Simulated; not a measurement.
**Run report: InH5O3, molecular dynamics (part 5 of 5)**

Continued. System: InH5O3. Method: RKS r2SCAN/def2-SVP. It belongs to a series of runs on one base structure; here: dynamics from the highest image of the converged band.

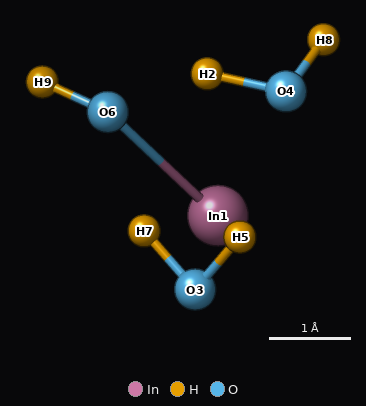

Figure 1. The geometry at step 176 of the log (ball-and-stick view, seen at an oblique angle; atoms are numbered from 1 in the order of the input).

Trajectory as extended XYZ, continued:
```
9
Properties=species:S:1:pos:R:3:forces:R:3 step=151 time_fs=75.5 energy=-11392.01073 temperature=369.9
In    0.1117   -0.8207   -1.7104   -0.1139   0.1348   0.4380
H    -0.5118   -0.5906    0.8146   -0.5451   0.1533   0.2365
O    -0.0655    1.4230   -0.6781    0.6039   0.4142  -1.0409
O    -1.5044   -0.3757    0.7471    0.7520   0.0761  -0.3683
H    -0.9421    1.6351   -0.3353    0.1063  -0.3280   0.6112
O     0.9611   -0.7564    0.3183    0.2553   0.2336  -0.4156
H     0.5525    1.1019    0.0178   -0.6711  -0.2264   0.2453
H    -1.9179   -1.1627    1.1017   -0.3046  -0.3505   0.1846
H     1.8277   -1.1148    0.5462   -0.0829  -0.1071   0.1092
9
Properties=species:S:1:pos:R:3:forces:R:3 step=154 time_fs=77.0 energy=-11391.99724 temperature=355.3
In    0.1126   -0.8216   -1.7125   -0.1398   0.1226   0.4784
H    -0.4960   -0.5670    0.8420   -1.0271   0.1209   0.1310
O    -0.0732    1.4306   -0.6752    0.5131   0.5188  -1.4848
O    -1.5065   -0.3678    0.7550    1.1079  -0.1399  -0.2401
H    -0.9446    1.6139   -0.3106    0.0240  -0.3625   0.6958
O     0.9630   -0.7615    0.3250    0.1541   0.2849  -0.4995
H     0.5614    1.0754   -0.0248   -0.4452  -0.3000   0.6726
H    -1.9187   -1.1838    1.0542   -0.1388  -0.1489   0.1078
H     1.8291   -1.1263    0.5425   -0.0483  -0.0959   0.1387
9
Properties=species:S:1:pos:R:3:forces:R:3 step=156 time_fs=78.0 energy=-11392.00769 temperature=366.8
In    0.1132   -0.8223   -1.7138   -0.1409   0.1121   0.5077
H    -0.4971   -0.5497    0.8620   -1.0271   0.0295   0.0753
O    -0.0780    1.4360   -0.6744    0.3868   0.5575  -1.4536
O    -1.5071   -0.3626    0.7600    0.8801  -0.4611  -0.0986
H    -0.9459    1.5955   -0.2858    0.1014  -0.4030   0.6208
O     0.9644   -0.7647    0.3290    0.1026   0.3047  -0.5441
H     0.5617    1.0542   -0.0457   -0.3572  -0.3014   0.7562
H    -1.9211   -1.2000    1.0240    0.0917   0.2386  -0.0039
H     1.8294   -1.1350    0.5416   -0.0374  -0.0770   0.1403
9
Properties=species:S:1:pos:R:3:forces:R:3 step=159 time_fs=79.5 energy=-11392.04535 temperature=408.0
In    0.1141   -0.8232   -1.7157   -0.1200   0.0991   0.5493
H    -0.5161   -0.5236    0.8932   -0.5303  -0.1665   0.0506
O    -0.0847    1.4448   -0.6747    0.2262   0.4246  -0.8836
O    -1.5070   -0.3554    0.7675    0.1024  -0.7501  -0.0190
H    -0.9454    1.5606   -0.2383    0.3550  -0.4336   0.3119
O     0.9666   -0.7691    0.3345    0.0558   0.3104  -0.5921
H     0.5556    1.0174   -0.0641   -0.3864  -0.1529   0.5422
H    -1.9226   -1.2190    0.9784    0.3442   0.6987  -0.0745
H     1.8291   -1.1495    0.5427   -0.0470  -0.0296   0.1153
9
Properties=species:S:1:pos:R:3:forces:R:3 step=161 time_fs=80.5 energy=-11392.06487 temperature=429.3
In    0.1146   -0.8238   -1.7170   -0.0973   0.0930   0.5711
H    -0.5359   -0.5080    0.9147    0.0854  -0.3091   0.0884
O    -0.0890    1.4510   -0.6756    0.1715   0.1918  -0.3003
O    -1.5069   -0.3512    0.7725   -0.5412  -0.6360  -0.0953
H    -0.9412    1.5322   -0.2024    0.4954  -0.3941   0.0273
O     0.9682   -0.7719    0.3377    0.0266   0.3032  -0.6131
H     0.5469    0.9907   -0.0695   -0.4270   0.0265   0.2667
H    -1.9198   -1.2240    0.9472    0.3475   0.7164  -0.0347
H     1.8284   -1.1596    0.5448   -0.0609   0.0083   0.0897
9
Properties=species:S:1:pos:R:3:forces:R:3 step=163 time_fs=81.5 energy=-11392.06488 temperature=429.4
In    0.1152   -0.8243   -1.7181   -0.0742   0.0878   0.5851
H    -0.5548   -0.4953    0.9370    0.7302  -0.4277   0.1525
O    -0.0932    1.4572   -0.6767    0.1550  -0.1114   0.2846
O    -1.5070   -0.3473    0.7774   -1.0589  -0.2706  -0.2339
H    -0.9323    1.5000   -0.1662    0.5219  -0.2951  -0.2568
O     0.9697   -0.7744    0.3406   -0.0186   0.2933  -0.6271
H     0.5343    0.9644   -0.0723   -0.3924   0.2203  -0.0155
H    -1.9138   -1.2222    0.9157    0.2052   0.4602   0.0441
H     1.8271   -1.1695    0.5478   -0.0681   0.0431   0.0669
9
Properties=species:S:1:pos:R:3:forces:R:3 step=166 time_fs=83.0 energy=-11392.03374 temperature=395.2
In    0.1160   -0.8252   -1.7198   -0.0486   0.0783   0.5907
H    -0.5692   -0.4840    0.9734    1.0624  -0.4857   0.1641
O    -0.0994    1.4665   -0.6780    0.1793  -0.5643   0.9308
O    -1.5085   -0.3416    0.7845   -1.0266   0.4532  -0.3448
H    -0.9101    1.4469   -0.1173    0.2842  -0.0632  -0.5744
O     0.9720   -0.7779    0.3441   -0.1281   0.2820  -0.6365
H     0.5088    0.9293   -0.0775   -0.1211   0.4461  -0.3220
H    -1.9019   -1.2129    0.8695   -0.1503  -0.2230   0.1422
H     1.8240   -1.1837    0.5535   -0.0512   0.0767   0.0499
9
Properties=species:S:1:pos:R:3:forces:R:3 step=168 time_fs=84.0 energy=-11392.00282 temperature=360.9
In    0.1165   -0.8258   -1.7208   -0.0393   0.0690   0.5870
H    -0.5665   -0.4822    0.9995    0.6622  -0.4346   0.0362
O    -0.1033    1.4722   -0.6782    0.2057  -0.7853   1.1314
O    -1.5102   -0.3376    0.7890   -0.4366   0.7150  -0.2389
H    -0.8916    1.4105   -0.0911   -0.0258   0.1071  -0.6754
O     0.9734   -0.7800    0.3460   -0.2192   0.2786  -0.6346
H     0.4899    0.9109   -0.0844    0.1887   0.5141  -0.4071
H    -1.8952   -1.2083    0.8402   -0.3123  -0.5481   0.1515
H     1.8213   -1.1922    0.5579   -0.0234   0.0841   0.0499
9
Properties=species:S:1:pos:R:3:forces:R:3 step=171 time_fs=85.5 energy=-11391.93845 temperature=289.9
In    0.1173   -0.8266   -1.7223   -0.0321   0.0502   0.5783
H    -0.5528   -0.4871    1.0387   -0.2876  -0.2937  -0.2889
O    -0.1090    1.4800   -0.6772    0.2009  -0.9297   1.1175
O    -1.5131   -0.3308    0.7955    0.4940   0.3717   0.0844
H    -0.8654    1.3581   -0.0639   -0.5362   0.3165  -0.6850
O     0.9753   -0.7829    0.3481   -0.3444   0.2741  -0.6208
H     0.4662    0.8926   -0.1019    0.7207   0.4835  -0.3550
H    -1.8906   -1.2109    0.7990   -0.2337  -0.3548   0.1160
H     1.8168   -1.2035    0.5654    0.0184   0.0821   0.0536
9
Properties=species:S:1:pos:R:3:forces:R:3 step=173 time_fs=86.5 energy=-11391.88932 temperature=236.0
In    0.1179   -0.8272   -1.7232   -0.0266   0.0361   0.5741
H    -0.5457   -0.4940    1.0618   -0.7479  -0.1924  -0.4864
O    -0.1126    1.4845   -0.6757    0.1450  -0.9297   0.9959
O    -1.5148   -0.3259    0.7998    0.7954  -0.1939   0.2583
H    -0.8536    1.3268   -0.0540   -0.7683   0.4005  -0.6535
O     0.9763   -0.7846    0.3491   -0.3957   0.2656  -0.6091
H     0.4583    0.8861   -0.1180    1.0086   0.4169  -0.2392
H    -1.8905   -1.2172    0.7729   -0.0400   0.1155   0.1115
H     1.8141   -1.2101    0.5711    0.0294   0.0814   0.0483
9
Properties=species:S:1:pos:R:3:forces:R:3 step=176 time_fs=88.0 energy=-11391.85235 temperature=195.5
In    0.1186   -0.8280   -1.7245   -0.0109   0.0173   0.5735
H    -0.5488   -0.5076    1.0875   -0.9198  -0.0549  -0.6253
O    -0.1179    1.4901   -0.6723    0.0355  -0.9254   0.8352
O    -1.5165   -0.3189    0.8067    0.7739  -0.9023   0.3384
H    -0.8497    1.2869   -0.0509   -0.7905   0.4355  -0.6313
O     0.9774   -0.7869    0.3498   -0.4059   0.2416  -0.6019
H     0.4647    0.8839   -0.1459    1.1351   0.3828  -0.0542
H    -1.8905   -1.2232    0.7359    0.1709   0.7154   0.1454
H     1.8104   -1.2184    0.5803    0.0117   0.0900   0.0202
9
Properties=species:S:1:pos:R:3:forces:R:3 step=178 time_fs=89.0 energy=-11391.87099 temperature=215.7
In    0.1192   -0.8286   -1.7253    0.0055   0.0093   0.5783
H    -0.5617   -0.5175    1.0973   -0.6735   0.0098  -0.5810
O    -0.1215    1.4932   -0.6694    0.0249  -0.9795   0.7776
O    -1.5170   -0.3149    0.8115    0.5300  -1.0179   0.2826
H    -0.8566    1.2656   -0.0563   -0.5961   0.4039  -0.6253
O     0.9778   -0.7882    0.3498   -0.3784   0.2247  -0.6115
H     0.4825    0.8870   -0.1654    0.9467   0.4560   0.0303
H    -1.8888   -1.2195    0.7129    0.1530   0.7958   0.1575
H     1.8081   -1.2229    0.5868   -0.0122   0.0979  -0.0086
9
Properties=species:S:1:pos:R:3:forces:R:3 step=180 time_fs=90.0 energy=-11391.90723 temperature=255.2
In    0.1197   -0.8291   -1.7260    0.0258   0.0064   0.5890
H    -0.5809   -0.5274    1.1016   -0.1615   0.0314  -0.4284
O    -0.1249    1.4957   -0.6661    0.1142  -1.0575   0.7112
O    -1.5171   -0.3115    0.8164    0.1459  -0.7857   0.1688
H    -0.8691    1.2480   -0.0677   -0.3121   0.3334  -0.5847
O     0.9780   -0.7894    0.3495   -0.3417   0.2157  -0.6340
H     0.5091    0.8946   -0.1847    0.5659   0.5823   0.0870
H    -1.8857   -1.2084    0.6914   -0.0055   0.5746   0.1289
H     1.8057   -1.2265    0.5932   -0.0309   0.0994  -0.0377
9
Properties=species:S:1:pos:R:3:forces:R:3 step=183 time_fs=91.5 energy=-11391.93006 temperature=280.3
In    0.1205   -0.8300   -1.7271    0.0602   0.0119   0.6186
H    -0.6104   -0.5417    1.1011    0.8285  -0.0223  -0.1046
O    -0.1300    1.4982   -0.6603    0.4154  -1.0702   0.4571
O    -1.5173   -0.3071    0.8241   -0.5082  -0.0040  -0.0132
H    -0.8926    1.2274   -0.0950    0.0896   0.1635  -0.3890
O     0.9779   -0.7909    0.3483   -0.2994   0.2250  -0.6818
H     0.5577    0.9166   -0.2118   -0.1616   0.7270   0.1803
H    -1.8821   -1.1829    0.6612   -0.3937  -0.1080   0.0002
H     1.8015   -1.2301    0.6020   -0.0309   0.0771  -0.0676
9
Properties=species:S:1:pos:R:3:forces:R:3 step=185 time_fs=92.5 energy=-11391.91929 temperature=268.9
In    0.1210   -0.8305   -1.7277    0.0833   0.0209   0.6469
H    -0.6216   -0.5514    1.0991    1.2283  -0.0543   0.0232
O    -0.1331    1.4991   -0.6560    0.6494  -0.9263   0.1457
O    -1.5178   -0.3043    0.8292   -0.7370   0.4184  -0.0597
H    -0.9078    1.2158   -0.1181    0.2507   0.0178  -0.1649
O     0.9776   -0.7917    0.3469   -0.2869   0.2399  -0.7094
H     0.5892    0.9398   -0.2279   -0.5849   0.7107   0.2791
H    -1.8837   -1.1661    0.6413   -0.5892  -0.4736  -0.0871
H     1.7984   -1.2316    0.6071   -0.0138   0.0466  -0.0739
9
Properties=species:S:1:pos:R:3:forces:R:3 step=188 time_fs=94.0 energy=-11391.91482 temperature=263.8
In    0.1218   -0.8313   -1.7285    0.1159   0.0404   0.6957
H    -0.6170   -0.5668    1.0961    0.8998   0.0415  -0.0998
O    -0.1369    1.4994   -0.6496    0.8351  -0.4650  -0.4710
O    -1.5193   -0.2996    0.8368   -0.4872   0.2556  -0.0095
H    -0.9259    1.1982   -0.1548    0.3161  -0.2093   0.2303
O     0.9768   -0.7927    0.3441   -0.2815   0.2512  -0.7205
H     0.6253    0.9869   -0.2465   -0.8911   0.4694   0.4980
H    -1.8967   -1.1494    0.6098   -0.5183  -0.3786  -0.0547
H     1.7935   -1.2330    0.6135    0.0113  -0.0053  -0.0685
9
Properties=species:S:1:pos:R:3:forces:R:3 step=190 time_fs=95.0 energy=-11391.91425 temperature=262.9
In    0.1224   -0.8319   -1.7290    0.1367   0.0574   0.7258
H    -0.6027   -0.5766    1.0932    0.2737   0.1758  -0.3091
O    -0.1389    1.4993   -0.6456    0.7137  -0.0596  -0.9035
O    -1.5207   -0.2962    0.8418   -0.1091  -0.2800   0.0077
H    -0.9343    1.1844   -0.1771    0.3077  -0.3267   0.4596
O     0.9760   -0.7932    0.3417   -0.2767   0.2420  -0.7013
H     0.6392    1.0243   -0.2533   -0.8016   0.1862   0.6880
H    -1.9117   -1.1429    0.5882   -0.2549   0.0358   0.0953
H     1.7903   -1.2340    0.6169    0.0106  -0.0309  -0.0625
9
Properties=species:S:1:pos:R:3:forces:R:3 step=193 time_fs=96.5 energy=-11391.89175 temperature=238.6
In    0.1232   -0.8327   -1.7296    0.1700   0.0907   0.7551
H    -0.5780   -0.5880    1.0827   -0.5455   0.3259  -0.5517
O    -0.1411    1.4990   -0.6407    0.1294   0.4702  -1.4310
O    -1.5228   -0.2916    0.8494    0.3422  -0.9762  -0.0644
H    -0.9413    1.1576   -0.2019    0.3502  -0.3826   0.6593
O     0.9746   -0.7937    0.3373   -0.2577   0.2083  -0.6436
H     0.6466    1.0826   -0.2505   -0.3198  -0.2840   0.9853
H    -1.9378   -1.1313    0.5579    0.1565   0.5933   0.3501
H     1.7856   -1.2360    0.6210   -0.0254  -0.0456  -0.0591
9
Properties=species:S:1:pos:R:3:forces:R:3 step=195 time_fs=97.5 energy=-11391.88657 temperature=233.2
In    0.1238   -0.8332   -1.7299    0.1954   0.1193   0.7598
H    -0.5670   -0.5919    1.0694   -0.7998   0.3407  -0.5902
O    -0.1425    1.4992   -0.6385   -0.2944   0.6068  -1.5926
O    -1.5240   -0.2892    0.8544    0.4960  -1.0723  -0.1261
H    -0.9418    1.1352   -0.2108    0.4319  -0.3235   0.6878
O     0.9735   -0.7938    0.3339   -0.2384   0.1846  -0.6016
H     0.6470    1.1188   -0.2372   -0.0182  -0.4871   1.0921
H    -1.9539   -1.1173    0.5416    0.2887   0.6762   0.4314
H     1.7823   -1.2379    0.6229   -0.0611  -0.0446  -0.0605
9
Properties=species:S:1:pos:R:3:forces:R:3 step=198 time_fs=99.0 energy=-11391.93335 temperature=284.4
In    0.1247   -0.8340   -1.7303    0.2396   0.1688   0.7435
H    -0.5646   -0.5918    1.0392   -0.7025   0.2218  -0.4632
O    -0.1448    1.5000   -0.6369   -0.4143   0.3549  -1.3647
O    -1.5253   -0.2868    0.8617    0.5440  -0.5844  -0.1311
H    -0.9346    1.0962   -0.2120    0.5416  -0.1204   0.6117
O     0.9715   -0.7938    0.3281   -0.2154   0.1690  -0.5591
H     0.6471    1.1644   -0.1981   -0.0729  -0.4617   0.8902
H    -1.9732   -1.0849    0.5247    0.1796   0.2972   0.3330
H     1.7761   -1.2415    0.6248   -0.0996  -0.0451  -0.0603
9
Properties=species:S:1:pos:R:3:forces:R:3 step=200 time_fs=100.0 energy=-11391.97692 temperature=332.1
In    0.1254   -0.8345   -1.7305    0.2716   0.2019   0.7199
H    -0.5715   -0.5890    1.0133   -0.3560   0.0570  -0.2948
O    -0.1467    1.5009   -0.6369   -0.1231  -0.0091  -0.9115
O    -1.5257   -0.2857    0.8665    0.4455   0.0184  -0.0632
H    -0.9235    1.0686   -0.2053    0.5391   0.0551   0.5047
O     0.9700   -0.7937    0.3238   -0.2150   0.1767  -0.5492
H     0.6465    1.1892   -0.1611   -0.4080  -0.2876   0.5017
H    -1.9837   -1.0592    0.5175   -0.0519  -0.1572   0.1465
H     1.7708   -1.2445    0.6253   -0.1023  -0.0551  -0.0539
```

This output came from the following input.

The input:
```yaml
crystal:
  periodic: [false, false, false]
  atoms:
    - { symbol: In, position_ang: [0.052452, -0.81851, -1.645828] }
    - { symbol: H, position_ang: [-0.482766, -0.752844, 0.752611] }
    - { symbol: O, position_ang: [0.143685, 1.627751, -0.759729] }
    - { symbol: O, position_ang: [-1.43541, -0.769243, 0.390947] }
    - { symbol: H, position_ang: [-0.08661, 1.200267, 0.083487] }
    - { symbol: O, position_ang: [1.032899, -0.628565, 0.320742] }
    - { symbol: H, position_ang: [1.111605, 1.602273, -0.681827] }
    - { symbol: H, position_ang: [-1.985658, -0.160621, 0.900016] }
    - { symbol: H, position_ang: [1.649803, -1.300606, 0.639683] }
basis:
  gaussian: { orbitals: def2-SVP }
hamiltonian:
  xc: r2scan
md:
  timestep: 0.5
  n_steps: 200
  ensemble: nve
  temperature: 300.0
  initial_velocities: maxwell_boltzmann
  seed: 4577
```

Launch command:
```bash
dft run input.yaml --threads 2 --pin off --max-ram 3072MiB --backend cpu --events-out ev --progress --plain --runs-dir out
```

Summary:

```json
{"quantity": "outcome", "value": "finished"}
{"quantity": "mean temperature over the second half", "value": "315 K"}
{"quantity": "trajectory", "value": "200 steps, 100 fs"}
{"quantity": "ensemble", "value": "nve"}
{"quantity": "temperature in the input", "value": "300.0 K"}
{"quantity": "time step", "value": "0.5 fs"}
{"quantity": "potential energy (last step)", "value": "−11391.9769 eV"}
{"quantity": "mean-field energy (last step)", "value": "−11391.9769 eV"}
{"quantity": "largest force (length of the vector) (last step)", "value": "0.920 eV/Å"}
{"quantity": "hardware", "value": "2 threads of Arm Neoverse V1, 24 GiB of memory available, shared host"}
{"quantity": "wall time", "value": "11 min (CPU time 21 min)"}
{"quantity": "peak memory", "value": "0.16 GiB"}
```

Notes:

So short a trajectory is not equilibrated.
